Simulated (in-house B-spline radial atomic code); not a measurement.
The neutral tantalum atom; electrons: [Xe] 4f14 5d3 6s2 (high spin). All runs are non-relativistic, spin-polarised and spherical, computed with an in-house B-spline radial code. Hartree-Fock is the average over the configuration. Wanted, and plotted below: the eigenvalue (eV) of the 5d up orbital by 5 methods.

The deepest is Hartree-Fock (−10.4) and the shallowest PBE (−5.45), a spread of 4.99 eV. In order (eV): Hartree-Fock (−10.4), LDA (VWN5) (−5.58), BP86 (−5.56), PBEsol (−5.49), PBE (−5.45). On the whole, exact exchange removes self-interaction and deepens occupied levels.

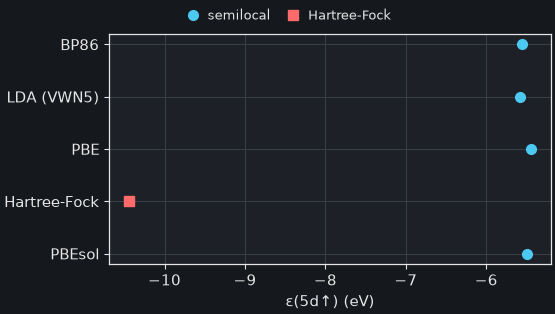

Run times: 5 timed runs behind this needed 0.11 to 0.22 s of wall time each (median 0.11 s), on one thread (processor not recorded).
